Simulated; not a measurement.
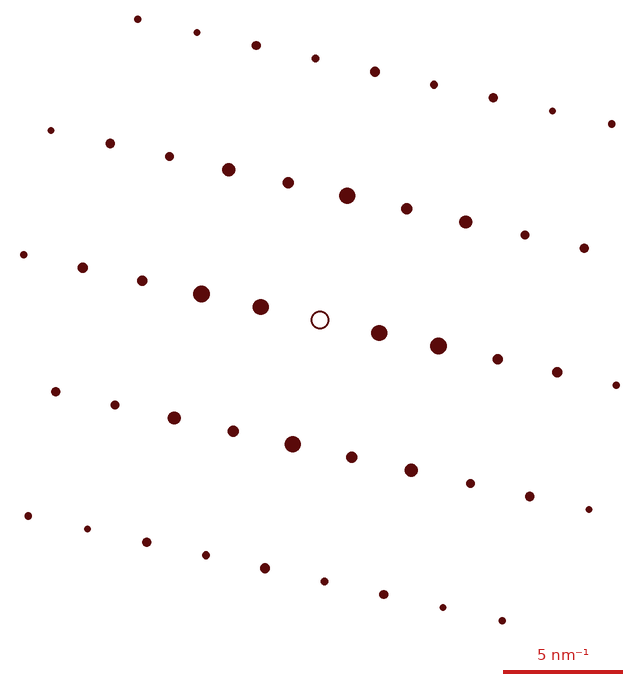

The pattern is a kinematic simulation for 100 kV electrons (no multiple scattering; isotropic B = 0.8 Å²).

Phase: PaS, space group P-6m2 (No. 187), a = 3.73 Å, c = 3.91 Å (hexagonal axes). Structure: the geometry relaxed at fixed volume with the program, DFT PBE+U, scalar-relativistic, plane waves, PAW; the starting structure was generated, so it need not be a known form of this composition.

```
Pa S
1.0
     3.72874    0.00000    0.00000
    -1.86437    3.22919    0.00000
     0.00000    0.00000    3.90582
Pa S
1 1
Direct
  0.00000 0.00000 0.00000
  0.66667 0.33333 0.50000
```

### Measure the pattern against the scale bar and name the zone.

The spots form a rectangular net whose two shortest vectors correspond to d = 3.91 Å and 1.86 Å, 90.0° apart. They index as 0 0 1 and 1 -2 0, so the zone axis is [210] (or an equivalent direction of <210>).

### List the strongest reflections.

Strongest reflections with d > 0.80 Å, one of each family (|F|² from tabulated Gaussian fits of the electron scattering factors, times a small damping for the curvature of the Ewald sphere):

| hkl | d (Å) | I (strongest = 100) |
| --- | --- | --- |
| 0 0 2 | 1.953 | 100 |
| 1 -2 0 | 1.864 | 90 |
| 0 0 1 | 3.906 | 85 |
| 1 -2 2 | 1.349 | 40 |
| 1 -2 1 | 1.683 | 20 |
| 0 0 4 | 0.976 | 14 |

Cost: the PBE+U fixed-volume relaxation behind this (2 atoms in its input) took 99 s of wall time on 2 threads (processor not recorded). The program was a development build.
